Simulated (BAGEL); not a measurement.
# BeH2 (beryllium dihydride) at HF/STO-3G (density fitting with qzvpp-jkfit)

Aim: the vertical ionisation energy of BeH2 (beryllium dihydride) at HF/STO-3G (density fitting with qzvpp-jkfit), from 2 runs. 

The calculation is run with BAGEL 1.2.2.

11 further runs of the same task are left out: 11 set aside as unsound or not needed.

### 1 The system as given

BeH2 has 3 atoms, charge 0, and is taken as a singlet. SMILES: `[BeH2]`. The shape comes from GFN2-xTB, which is rough for such elements, and wasn't checked as a minimum.

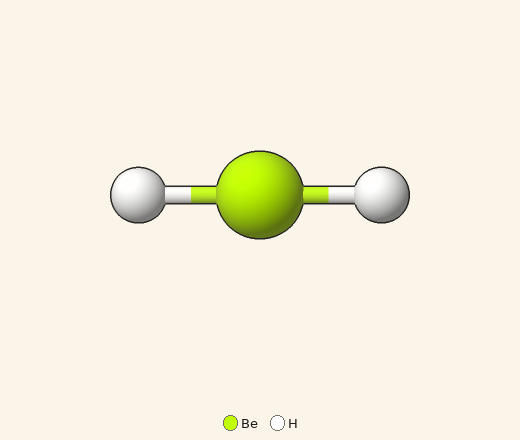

Viewed from a chosen angle; beryllium green, hydrogen white.

### 2 A single-point energy at HF/STO-3G (density fitting with qzvpp-jkfit)

The input, input.json:

```json
{ "bagel": [

{
  "title": "molecule",
  "basis": "sto-3g",
  "df_basis": "qzvpp-jkfit",
  "angstrom": "true",
  "geometry": [
    { "atom": "Be", "xyz": [       0.000610,      -0.000320,       0.000290 ] },
    { "atom": "H", "xyz": [       0.710620,       0.942160,       0.493580 ] },
    { "atom": "H", "xyz": [      -0.711220,      -0.941840,      -0.493870 ] }
  ]
},

{ "title": "hf", "charge": 0 },

{ "title": "print", "file": "orbitals.molden", "orbitals": "true" }

]}
```

Started as:

```sh
$ BAGEL_NUM_THREADS=1 BAGEL input.json > input.out
```

The program printed:

```text
* using 1 threads per process

  ===============================================================
  ===============================================================

  *** Geometry ***

  { "atom" : "Be", "xyz" : [      0.001153,     -0.000605,      0.000548 ] },
  { "atom" : "H", "xyz" : [      1.342877,      1.780424,      0.932731 ] },
  { "atom" : "H", "xyz" : [     -1.344011,     -1.779820,     -0.933279 ] },

  Number of auxiliary basis functions:       87

  Since a DF basis is specified, we compute 2- and 3-index integrals:
    o Being stored without compression. Storage requirement is 0.000 GB

  Number of basis functions:        7
  Number of electrons      :        6

    * METHOD: MOLECULE                             0.01

  *** RHF ***

  === Nuclear Repulsion ===
     3.5160675463

      * DIIS with orbital gradients will be used.

  === RHF iteration (sto-3g) ===
      0        -15.54659808          0.02153592           0.00
      1        -15.56056028          0.00502974           0.00
      2        -15.56136753          0.00009665           0.00
      3        -15.56136776          0.00000197           0.00
      4        -15.56136776          0.00000024           0.00
      5        -15.56136776          0.00000005           0.00
      6        -15.56136776          0.00000000           0.00
    * SCF iteration converged.

    * Permanent dipole moment:
           (   -0.001047,     0.001003,    -0.000448) a.u.

    * METHOD: HF                                   0.02

    * METHOD: PRINT                                0.00

  ===============================================================
```

It took 0.2 s on 1 thread of Arm Neoverse V2, shared host.

### 3 The doublet cation

The input, job.json:

```json
{ "bagel" : [

{
  "title" : "molecule",
  "basis" : "sto-3g",
  "df_basis" : "qzvpp-jkfit",
  "angstrom" : true,
  "geometry" : [
    { "atom" : "Be", "xyz" : [       0.000610,      -0.000320,       0.000290 ] },
    { "atom" : "H", "xyz" : [       0.710620,       0.942160,       0.493580 ] },
    { "atom" : "H", "xyz" : [      -0.711220,      -0.941840,      -0.493870 ] }
  ]
},

{
  "title" : "uhf",
  "charge" : 1,
  "nopen" : 1
},

{
  "title" : "print",
  "file" : "orbitals.molden",
  "orbitals" : true
}

]}
```

Started as:

```sh
$ BAGEL_NUM_THREADS=1 BAGEL job.json > job.out
```

The program printed:

```text
* using 1 threads per process

  ===============================================================
  ===============================================================

  *** Geometry ***

  { "atom" : "Be", "xyz" : [      0.001153,     -0.000605,      0.000548 ] },
  { "atom" : "H", "xyz" : [      1.342877,      1.780424,      0.932731 ] },
  { "atom" : "H", "xyz" : [     -1.344011,     -1.779820,     -0.933279 ] },

  Number of auxiliary basis functions:       87

  Since a DF basis is specified, we compute 2- and 3-index integrals:
    o Being stored without compression. Storage requirement is 0.000 GB

  Number of basis functions:        7
  Number of electrons      :        6

    * METHOD: MOLECULE                             0.01

  *** Open-shell HF ***

  === Nuclear Repulsion ===
     3.5160675463

      * DIIS with orbital gradients will be used.

  === UHF iteration (sto-3g) ===
      0        -15.12163826          0.02902771           0.00
      1        -15.13839223          0.00567112           0.00
      2        -15.14069978          0.00144099           0.00
      3        -15.14130959          0.00090039           0.00
      4        -15.14150266          0.00007634           0.00
      5        -15.14150456          0.00003049           0.00
      6        -15.14150459          0.00003014           0.00
      7        -15.14150502          0.00003023           0.00
      8        -15.14150585          0.00001243           0.00
      9        -15.14150591          0.00000354           0.00
     10        -15.14150592          0.00000080           0.00
     11        -15.14150592          0.00000022           0.00
     12        -15.14150592          0.00000005           0.00
     13        -15.14150592          0.00000001           0.00
    * SCF iteration converged.

    * S^2 (UHF) is 0.8032

    * Permanent dipole moment:
           (    0.041201,     0.056825,     0.028874) a.u.

    * METHOD: UHF                                  0.02

    * METHOD: PRINT                                0.00

  ===============================================================
```

Wall time 0.2 s (1 thread of Arm Neoverse V2, shared host).

### 4 Summary of results

At HF/STO-3G (density fitting with qzvpp-jkfit):

| quantity | value |
| --- | --- |
| singlet BeH2: total energy | -15.56137 Eh |
| singlet BeH2: dipole moment | 0.00 D |
| singlet BeH2: HOMO energy | -11.76 eV |
| singlet BeH2: LUMO energy | 5.73 eV |
| singlet BeH2: HOMO–LUMO gap | 17.49 eV |
| doublet cation: total energy | -15.14151 Eh |
| doublet cation: ⟨S²⟩ | 0.803 |
| vertical ionisation energy (to the doublet cation) | 11.425 eV |

What this shows: Removing an electron at fixed nuclei costs 11.43 eV (263 kcal/mol). The negative HOMO energy of the first species, 11.76 eV, lies 0.33 eV above that difference. In a minimal basis such a difference can be off by several eV, whatever the method.
